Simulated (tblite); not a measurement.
**C4H4F4S (charge −1): geometry relaxation (part 2 of 2)**

Continued. System: C4H4F4S, charge −1, multiplicity 2, SMILES FC[C]([S-])CC(F)(F)F. Method: GFN2-xTB geometry optimisation, gas phase (tblite 0.8.0). It belongs to a series of runs on one base structure; here: electron added.

Geometry of the input (Å):
```
F  -1.5098  0.1777  1.6563
C  -1.5558  0.5188  0.3044
C  -0.7941  -0.5311  -0.4511
S  -1.6056  -2.0810  -0.1835
C  0.6373  -0.6901  -0.0938
C  1.4831  0.5345  -0.2949
F  1.4568  0.9328  -1.6323
F  1.0589  1.5167  0.5619
F  2.8400  0.2138  -0.0668
H  -1.2139  1.5494  0.1432
H  -2.6090  0.4859  -0.0869
H  1.0343  -1.4760  -0.8032
H  0.7732  -1.1509  0.9287
```

**Trajectory as extended XYZ, continued**
```
13
Properties=species:S:1:pos:R:3:forces:R:3 step=54 energy=-897.70743
F    -1.6509    0.3749    1.8082   -0.0260  -0.0470  -0.0460
C    -1.5959    0.4334    0.3592   -0.0220   0.0290  -0.0450
C    -0.7977   -0.6236   -0.2571   -0.0530  -0.0040   0.0880
S    -1.5379   -1.8989   -1.1048    0.0160   0.0260   0.0060
C     0.6574   -0.7298    0.0935   -0.0170  -0.0570   0.0140
C     1.4791    0.4564   -0.3617    0.0120   0.0160  -0.0350
F     1.1824    0.9001   -1.5912    0.0010   0.0270  -0.1010
F     1.3952    1.5398    0.4391    0.0110  -0.0320   0.0270
F     2.8097    0.1635   -0.4052    0.0610   0.0470   0.0370
H    -1.2080    1.4511    0.1927    0.0110  -0.0280   0.0000
H    -2.6359    0.3647    0.0338    0.0010   0.0300   0.0490
H     1.0707   -1.6101   -0.4022   -0.0010  -0.0260   0.0030
H     0.8275   -0.8209    1.1779    0.0050   0.0190   0.0000
13
Properties=species:S:1:pos:R:3:forces:R:3 step=57 energy=-897.71045
F    -1.7047    0.3331    1.8128    0.0010  -0.0130   0.0180
C    -1.6061    0.4296    0.3658   -0.0170  -0.0140   0.0350
C    -0.8006   -0.6200   -0.2463   -0.0250  -0.0530  -0.0220
S    -1.5314   -1.8897   -1.1118    0.0200   0.0270   0.0000
C     0.6559   -0.7201    0.0971    0.0230   0.0460  -0.0240
C     1.4888    0.4577   -0.3790    0.0360  -0.0290  -0.0300
F     1.2017    0.8961   -1.6152   -0.0140  -0.0270   0.0250
F     1.4239    1.5493    0.4145   -0.0310  -0.0560  -0.0160
F     2.8163    0.1453   -0.4175    0.0250   0.0490   0.0200
H    -1.2040    1.4456    0.2383    0.0020   0.0040  -0.0120
H    -2.6394    0.3714    0.0227   -0.0240   0.0520  -0.0170
H     1.0702   -1.6102   -0.3819   -0.0290   0.0010   0.0140
H     0.8249   -0.7878    1.1827    0.0320   0.0120   0.0080
13
Properties=species:S:1:pos:R:3:forces:R:3 step=60 energy=-897.71238
F    -1.7393    0.3097    1.8199    0.0000   0.0170  -0.0110
C    -1.6158    0.4260    0.3759    0.0040  -0.0150   0.0140
C    -0.8024   -0.6212   -0.2313    0.0270   0.0060  -0.0160
S    -1.5173   -1.8675   -1.1420    0.0240   0.0280   0.0080
C     0.6576   -0.7115    0.1064    0.0130  -0.0420   0.0030
C     1.4976    0.4521   -0.3932   -0.0120  -0.0100   0.0310
F     1.2010    0.8827   -1.6291    0.0170  -0.0310   0.0330
F     1.4410    1.5468    0.3968   -0.0410   0.0140  -0.0220
F     2.8253    0.1392   -0.4327   -0.0160   0.0130  -0.0180
H    -1.2087    1.4433    0.2639   -0.0010  -0.0320   0.0210
H    -2.6434    0.3771    0.0127   -0.0050   0.0350   0.0030
H     1.0628   -1.6130   -0.3579   -0.0040  -0.0130  -0.0030
H     0.8373   -0.7631    1.1929   -0.0050   0.0290  -0.0430
13
Properties=species:S:1:pos:R:3:forces:R:3 step=63 energy=-897.71326
F    -1.7524    0.2933    1.8220   -0.0070   0.0050  -0.0040
C    -1.6190    0.4222    0.3813    0.0080   0.0130  -0.0060
C    -0.7987   -0.6181   -0.2305   -0.0100   0.0160   0.0030
S    -1.5070   -1.8506   -1.1629    0.0140   0.0000  -0.0100
C     0.6595   -0.7101    0.1132   -0.0010  -0.0160   0.0030
C     1.5005    0.4475   -0.3977   -0.0050   0.0060  -0.0060
F     1.1962    0.8716   -1.6323   -0.0070  -0.0080  -0.0240
F     1.4480    1.5471    0.3862   -0.0290   0.0080  -0.0070
F     2.8278    0.1360   -0.4491   -0.0070  -0.0020   0.0200
H    -1.2120    1.4404    0.2819    0.0190  -0.0140   0.0180
H    -2.6445    0.3826    0.0085    0.0230   0.0020   0.0150
H     1.0618   -1.6193   -0.3377    0.0100  -0.0060  -0.0020
H     0.8355   -0.7422    1.1995   -0.0070  -0.0050   0.0000
13
Properties=species:S:1:pos:R:3:forces:R:3 step=66 energy=-897.71382
F    -1.7755    0.2813    1.8247    0.0040  -0.0120   0.0220
C    -1.6222    0.4209    0.3863    0.0190  -0.0030   0.0100
C    -0.7990   -0.6151   -0.2262    0.0090  -0.0230  -0.0140
S    -1.4981   -1.8453   -1.1685   -0.0100  -0.0020  -0.0170
C     0.6602   -0.7083    0.1143   -0.0040   0.0330  -0.0090
C     1.5034    0.4462   -0.4038   -0.0230  -0.0080  -0.0180
F     1.2027    0.8622   -1.6427   -0.0010  -0.0130  -0.0020
F     1.4475    1.5514    0.3730   -0.0130  -0.0100  -0.0230
F     2.8304    0.1320   -0.4494   -0.0190   0.0180   0.0250
H    -1.2074    1.4352    0.3034    0.0280   0.0430   0.0050
H    -2.6440    0.3911    0.0051    0.0050  -0.0050  -0.0140
H     1.0599   -1.6207   -0.3336    0.0040   0.0120   0.0170
H     0.8377   -0.7303    1.1997    0.0010  -0.0290   0.0170
13
Properties=species:S:1:pos:R:3:forces:R:3 step=69 energy=-897.71523
F    -1.8090    0.2639    1.8312    0.0330  -0.0320   0.0200
C    -1.6209    0.4223    0.3972    0.0150  -0.0030  -0.0190
C    -0.7966   -0.6105   -0.2193    0.0100  -0.0240   0.0270
S    -1.4797   -1.8278   -1.1890   -0.0580   0.0030  -0.0180
C     0.6625   -0.7068    0.1183   -0.0050  -0.0260   0.0260
C     1.5004    0.4412   -0.4155   -0.0070  -0.0020   0.0230
F     1.2072    0.8351   -1.6626    0.0100  -0.0200   0.0050
F     1.4279    1.5568    0.3447    0.0070   0.0230  -0.0290
F     2.8295    0.1349   -0.4419    0.0050   0.0330   0.0050
H    -1.1951    1.4350    0.3406    0.0090   0.0050   0.0000
H    -2.6357    0.4053   -0.0019   -0.0050   0.0120  -0.0300
H     1.0570   -1.6254   -0.3233    0.0030   0.0360   0.0100
H     0.8480   -0.7235    1.2037   -0.0160  -0.0050  -0.0200
13
Properties=species:S:1:pos:R:3:forces:R:3 step=72 energy=-897.71697
F    -1.8003    0.2558    1.8352    0.0340  -0.0160  -0.0260
C    -1.6078    0.4239    0.3989   -0.0310   0.0020   0.0040
C    -0.7939   -0.6157   -0.2193   -0.0380   0.0010   0.0310
S    -1.4832   -1.8118   -1.2100   -0.0440   0.0020  -0.0110
C     0.6629   -0.7146    0.1214   -0.0010  -0.0060   0.0050
C     1.4889    0.4373   -0.4183    0.0370   0.0280   0.0220
F     1.2027    0.8151   -1.6718   -0.0030  -0.0340  -0.0010
F     1.3926    1.5582    0.3293    0.0030   0.0660  -0.0030
F     2.8234    0.1555   -0.4295    0.0350  -0.0020   0.0020
H    -1.1748    1.4356    0.3521   -0.0060  -0.0530   0.0020
H    -2.6230    0.4181   -0.0016    0.0130   0.0160  -0.0140
H     1.0655   -1.6321   -0.3101    0.0010  -0.0140  -0.0370
H     0.8426   -0.7247    1.2060    0.0000   0.0100   0.0270
13
Properties=species:S:1:pos:R:3:forces:R:3 step=75 energy=-897.71913
F    -1.8220    0.2323    1.8407    0.0040   0.0040  -0.0460
C    -1.6049    0.4227    0.4073    0.0010  -0.0220   0.0360
C    -0.7984   -0.6234   -0.2073    0.0150   0.0070  -0.0390
S    -1.4924   -1.7993   -1.2196   -0.0100   0.0150   0.0050
C     0.6637   -0.7171    0.1210   -0.0090   0.0630  -0.0070
C     1.4885    0.4376   -0.4245   -0.0250   0.0120  -0.0100
F     1.2195    0.7823   -1.6920    0.0100  -0.0280   0.0170
F     1.3616    1.5756    0.2949    0.0320  -0.0110  -0.0270
F     2.8277    0.1733   -0.4071   -0.0280   0.0090   0.0230
H    -1.1491    1.4237    0.3878   -0.0190  -0.0270  -0.0050
H    -2.6123    0.4447   -0.0118    0.0160   0.0020   0.0220
H     1.0689   -1.6332   -0.3117   -0.0110  -0.0060  -0.0150
H     0.8447   -0.7186    1.2045    0.0220  -0.0180   0.0460
13
Properties=species:S:1:pos:R:3:forces:R:3 step=78 energy=-897.72033
F    -1.8513    0.2123    1.8402   -0.0050  -0.0090   0.0010
C    -1.6063    0.4227    0.4183    0.0130  -0.0020  -0.0110
C    -0.7968   -0.6186   -0.2013    0.0120   0.0160  -0.0170
S    -1.4884   -1.7875   -1.2233   -0.0130   0.0080  -0.0030
C     0.6655   -0.7131    0.1242    0.0000  -0.0180   0.0180
C     1.4884    0.4374   -0.4297    0.0000  -0.0100   0.0000
F     1.2330    0.7492   -1.7073    0.0050  -0.0010  -0.0150
F     1.3491    1.5906    0.2614    0.0120  -0.0100  -0.0100
F     2.8290    0.1813   -0.3905   -0.0070   0.0030   0.0240
H    -1.1420    1.4196    0.4225   -0.0140  -0.0160  -0.0140
H    -2.6042    0.4606   -0.0218   -0.0020  -0.0010   0.0340
H     1.0633   -1.6298   -0.3184   -0.0040   0.0320   0.0170
H     0.8561   -0.7241    1.2081    0.0030   0.0090  -0.0230
13
Properties=species:S:1:pos:R:3:forces:R:3 step=81 energy=-897.72083
F    -1.8761    0.1798    1.8422    0.0130  -0.0020  -0.0140
C    -1.6049    0.4187    0.4257   -0.0180   0.0230   0.0060
C    -0.7945   -0.6136   -0.2040   -0.0200   0.0170   0.0070
S    -1.4851   -1.7710   -1.2386   -0.0040  -0.0100  -0.0150
C     0.6653   -0.7085    0.1294    0.0000   0.0050  -0.0170
C     1.4884    0.4346   -0.4396    0.0210   0.0030  -0.0010
F     1.2411    0.7238   -1.7245    0.0120  -0.0100   0.0160
F     1.3448    1.5993    0.2308   -0.0180   0.0020  -0.0070
F     2.8292    0.1839   -0.3850    0.0160  -0.0160   0.0050
H    -1.1318    1.4103    0.4586   -0.0120  -0.0060   0.0020
H    -2.5972    0.4775   -0.0242   -0.0020  -0.0140   0.0230
H     1.0645   -1.6290   -0.3015    0.0090  -0.0010   0.0070
H     0.8520   -0.7053    1.2131    0.0040   0.0080  -0.0110
13
Properties=species:S:1:pos:R:3:forces:R:3 step=84 energy=-897.72117
F    -1.8855    0.1633    1.8408    0.0160   0.0040   0.0090
C    -1.6086    0.4173    0.4290    0.0020  -0.0100   0.0070
C    -0.7958   -0.6091   -0.2075    0.0110   0.0030   0.0000
S    -1.4835   -1.7674   -1.2434    0.0000  -0.0030  -0.0110
C     0.6643   -0.7035    0.1294   -0.0080   0.0120  -0.0020
C     1.4931    0.4337   -0.4438   -0.0110  -0.0060   0.0000
F     1.2465    0.7178   -1.7294    0.0250  -0.0020  -0.0050
F     1.3507    1.6021    0.2213    0.0000  -0.0080  -0.0100
F     2.8328    0.1769   -0.3866   -0.0010   0.0040   0.0060
H    -1.1329    1.4061    0.4723   -0.0090   0.0240   0.0080
H    -2.5991    0.4809   -0.0218   -0.0230  -0.0090  -0.0020
H     1.0649   -1.6279   -0.2913    0.0020  -0.0050  -0.0010
H     0.8488   -0.6899    1.2132   -0.0050  -0.0050   0.0020
13
Properties=species:S:1:pos:R:3:forces:R:3 step=87 energy=-897.72159
F    -1.8945    0.1413    1.8400    0.0130   0.0090   0.0380
C    -1.6099    0.4180    0.4362   -0.0020  -0.0090  -0.0210
C    -0.7951   -0.6009   -0.2115   -0.0030  -0.0100  -0.0080
S    -1.4834   -1.7568   -1.2512    0.0110   0.0170   0.0020
C     0.6635   -0.6993    0.1297    0.0100  -0.0230   0.0090
C     1.4948    0.4310   -0.4489    0.0090   0.0090  -0.0080
F     1.2609    0.6946   -1.7406    0.0280   0.0040  -0.0260
F     1.3415    1.6085    0.1965    0.0040   0.0060   0.0030
F     2.8354    0.1797   -0.3741   -0.0110   0.0060   0.0090
H    -1.1327    1.4064    0.4971   -0.0280  -0.0100  -0.0020
H    -2.5990    0.4874   -0.0194    0.0030   0.0030   0.0060
H     1.0665   -1.6256   -0.2847   -0.0190  -0.0150  -0.0160
H     0.8475   -0.6838    1.2132   -0.0160   0.0120   0.0140
13
Properties=species:S:1:pos:R:3:forces:R:3 step=90 energy=-897.72323
F    -1.8887    0.1082    1.8515   -0.0080  -0.0130   0.0340
C    -1.6147    0.4174    0.4509   -0.0050   0.0050  -0.0050
C    -0.7974   -0.5837   -0.2236   -0.0310  -0.0070   0.0060
S    -1.4923   -1.7342   -1.2662    0.0230   0.0350   0.0100
C     0.6600   -0.6948    0.1224    0.0410  -0.0280  -0.0170
C     1.4999    0.4259   -0.4599    0.0480   0.0210  -0.0150
F     1.3271    0.6380   -1.7713   -0.0080  -0.0010   0.0010
F     1.3034    1.6218    0.1343   -0.0080   0.0470   0.0040
F     2.8400    0.1980   -0.3163    0.0000  -0.0130   0.0210
H    -1.1448    1.4074    0.5395    0.0000  -0.0220  -0.0450
H    -2.6083    0.4978    0.0031    0.0580  -0.0330   0.0220
H     1.0671   -1.6218   -0.2884   -0.0730  -0.0230  -0.0160
H     0.8444   -0.6795    1.2063   -0.0360   0.0330   0.0000
13
Properties=species:S:1:pos:R:3:forces:R:3 step=93 energy=-897.72498
F    -1.8687    0.0987    1.8680   -0.0130  -0.0230  -0.0170
C    -1.6205    0.4139    0.4589    0.0290  -0.0130   0.0510
C    -0.8023   -0.5743   -0.2313    0.0240  -0.0100   0.0170
S    -1.4985   -1.7212   -1.2770    0.0150   0.0310   0.0060
C     0.6578   -0.6918    0.1126   -0.0270   0.0380  -0.0130
C     1.5085    0.4247   -0.4664   -0.0070  -0.0120   0.0160
F     1.3798    0.6113   -1.7871   -0.0210   0.0070   0.0270
F     1.2843    1.6292    0.1020    0.0100   0.0140  -0.0390
F     2.8426    0.2044   -0.2731    0.0200   0.0030   0.0160
H    -1.1645    1.4074    0.5463    0.0670   0.0460  -0.0370
H    -2.6193    0.4912    0.0281   -0.0070  -0.0720  -0.0020
H     1.0564   -1.6231   -0.2960   -0.0520  -0.0120  -0.0060
H     0.8402   -0.6697    1.1972   -0.0390   0.0020  -0.0200
13
Properties=species:S:1:pos:R:3:forces:R:3 step=96 energy=-897.72770
F    -1.8354    0.0871    1.8783    0.0180   0.0310  -0.0300
C    -1.6202    0.4123    0.4696   -0.0060  -0.0150  -0.0130
C    -0.8015   -0.5622   -0.2402   -0.0090  -0.0110  -0.0060
S    -1.4982   -1.6967   -1.2999    0.0150   0.0420   0.0190
C     0.6537   -0.6866    0.1101   -0.0210  -0.0020   0.0120
C     1.5150    0.4216   -0.4672    0.0000   0.0250  -0.0130
F     1.4052    0.5896   -1.7929    0.0210  -0.0070   0.0510
F     1.2781    1.6363    0.0769    0.0290  -0.0440  -0.0330
F     2.8474    0.2059   -0.2464   -0.0460   0.0220  -0.0100
H    -1.1816    1.4182    0.5362    0.0180  -0.0320   0.0240
H    -2.6266    0.4607    0.0534   -0.0350  -0.0140   0.0050
H     1.0391   -1.6264   -0.2920    0.0110   0.0170   0.0070
H     0.8206   -0.6593    1.1964    0.0060  -0.0100  -0.0120
13
Properties=species:S:1:pos:R:3:forces:R:3 step=99 energy=-897.72878
F    -1.7913    0.0792    1.8918    0.0040  -0.0010  -0.0080
C    -1.6257    0.4079    0.4821   -0.0040   0.0070  -0.0170
C    -0.8052   -0.5480   -0.2542   -0.0420  -0.0270   0.0120
S    -1.5102   -1.6663   -1.3258    0.0330   0.0390   0.0240
C     0.6467   -0.6832    0.1028    0.0220   0.0080  -0.0240
C     1.5213    0.4176   -0.4713    0.0220   0.0390  -0.0190
F     1.4679    0.5476   -1.8055   -0.0060  -0.0150   0.0740
F     1.2537    1.6442    0.0280    0.0150  -0.0370  -0.0310
F     2.8465    0.2221   -0.1909   -0.0560   0.0010  -0.0090
H    -1.2038    1.4215    0.5388    0.0180  -0.0030   0.0070
H    -2.6444    0.4382    0.0929   -0.0010  -0.0140   0.0000
H     1.0303   -1.6251   -0.2964    0.0040   0.0110   0.0090
H     0.8098   -0.6553    1.1899   -0.0090  -0.0070  -0.0180
13
Properties=species:S:1:pos:R:3:forces:R:3 step=102 energy=-897.72972
F    -1.8135    0.0486    1.8980   -0.0020  -0.0030  -0.0060
C    -1.6274    0.4038    0.4951    0.0140   0.0100   0.0000
C    -0.8065   -0.5454   -0.2466   -0.0030  -0.0100   0.0150
S    -1.4986   -1.6253   -1.3625    0.0140   0.0100   0.0060
C     0.6463   -0.6773    0.1089   -0.0070  -0.0010   0.0030
C     1.5216    0.4130   -0.4838   -0.0110   0.0060   0.0000
F     1.4840    0.5014   -1.8202    0.0010   0.0090   0.0270
F     1.2412    1.6515   -0.0231    0.0040  -0.0240  -0.0260
F     2.8424    0.2330   -0.1799   -0.0010  -0.0040  -0.0040
H    -1.1902    1.4096    0.5810   -0.0330  -0.0120  -0.0080
H    -2.6416    0.4479    0.0951    0.0170   0.0170   0.0110
H     1.0282   -1.6259   -0.2742    0.0180  -0.0010  -0.0140
H     0.8097   -0.6345    1.1946   -0.0120   0.0030  -0.0040
13
Properties=species:S:1:pos:R:3:forces:R:3 step=105 energy=-897.72998
F    -1.8206    0.0383    1.9008    0.0000   0.0000  -0.0050
C    -1.6278    0.4029    0.5004   -0.0010  -0.0120   0.0180
C    -0.8056   -0.5439   -0.2419   -0.0010  -0.0060   0.0050
S    -1.4909   -1.6045   -1.3792    0.0000  -0.0030  -0.0040
C     0.6470   -0.6770    0.1129    0.0000  -0.0040  -0.0030
C     1.5214    0.4093   -0.4879    0.0050  -0.0010  -0.0070
F     1.4899    0.4823   -1.8248   -0.0020   0.0010   0.0020
F     1.2338    1.6512   -0.0443    0.0040   0.0030  -0.0020
F     2.8428    0.2380   -0.1774   -0.0120  -0.0040   0.0050
H    -1.1926    1.4076    0.5952   -0.0040   0.0140  -0.0040
H    -2.6403    0.4516    0.0978    0.0040   0.0060  -0.0020
H     1.0287   -1.6273   -0.2674    0.0090   0.0050   0.0000
H     0.8097   -0.6280    1.1981   -0.0040  -0.0010  -0.0040
13
Properties=species:S:1:pos:R:3:forces:R:3 step=108 energy=-897.73006
F    -1.8164    0.0344    1.9038   -0.0020   0.0000   0.0020
C    -1.6287    0.4013    0.5056    0.0010   0.0040  -0.0020
C    -0.8066   -0.5432   -0.2412   -0.0040  -0.0070  -0.0040
S    -1.4915   -1.5945   -1.3875    0.0020   0.0030   0.0020
C     0.6458   -0.6763    0.1121    0.0070   0.0010  -0.0030
C     1.5221    0.4082   -0.4902   -0.0010  -0.0020   0.0020
F     1.5020    0.4710   -1.8277   -0.0030   0.0000  -0.0020
F     1.2293    1.6530   -0.0586    0.0000   0.0030   0.0000
F     2.8406    0.2410   -0.1668    0.0010  -0.0020   0.0030
H    -1.1966    1.4081    0.5989    0.0010   0.0000  -0.0010
H    -2.6415    0.4496    0.1038   -0.0020   0.0000   0.0020
H     1.0290   -1.6266   -0.2670    0.0010   0.0020   0.0010
H     0.8081   -0.6257    1.1971    0.0000   0.0000  -0.0010
```

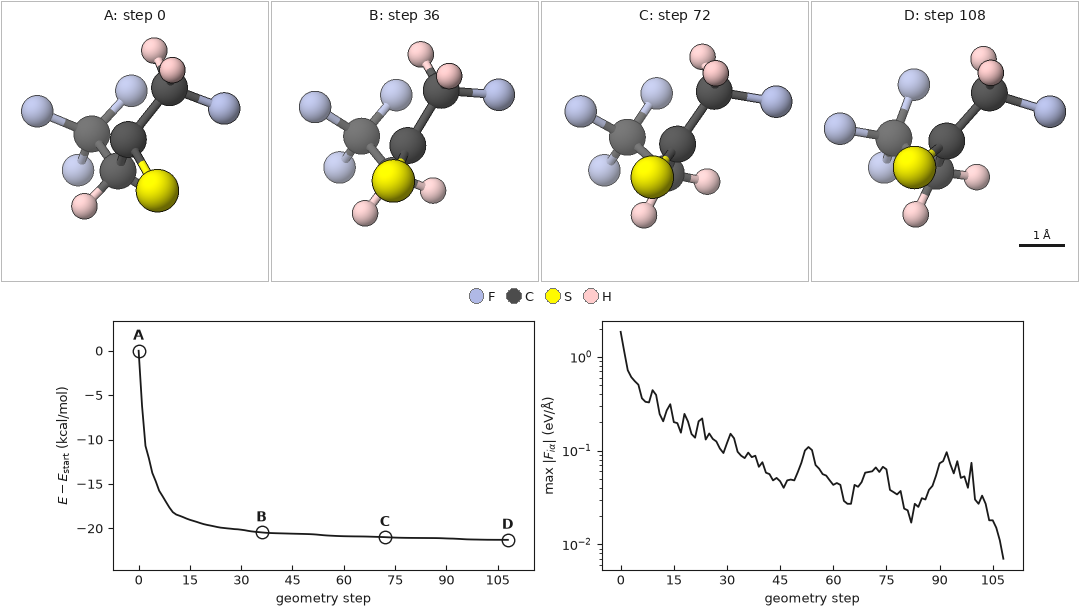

Fig. 1: Frames of the relaxation (ball-and-stick view, seen at a tilt) above the curves, on which the letters mark them (steps are counted from 0).

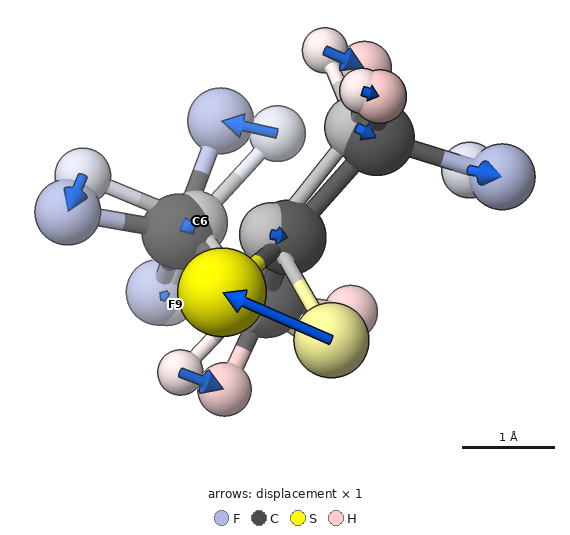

Fig. 2: Start (faint) and end (solid) with the displacements as blue arrows, at true length (ball-and-stick view, seen at a tilt). The two geometries are laid on each other by the best rigid fit. Over 108 geometry steps the energy falls by 21.3 kcal/mol. Largest force component: 1.8 eV/Å at the start, 0.007 eV/Å at the end. The atom that moves furthest after the best rigid fit is S4 (1.32 Å). By element the largest moves are S 1.32 Å, F 0.64 Å, H 0.59 Å, C 0.26 Å. Among the contacts that change: C3–S4 1.770 → 1.700 Å, F1–C2 1.395 → 1.458 Å, C6–F7 1.396 → 1.339 Å, C6–F9 1.413 → 1.368 Å. Among the angles that change: C2–C3–S4 107.7° → 121.3°, S4–C3–C5 108.2° → 119.6°, F1–C2–H10 111.2° → 101.5°. (Atoms are counted from 1 in the order of the input.)

**Key numbers**

- outcome: converged
- total energy: −897.7301 eV
- hardware: 1 CPU thread, shared host
- wall time: 0.54 s
- peak memory: 0.18 GiB

Hardware used: one thread of Arm Neoverse V2. The machine was shared with other jobs.
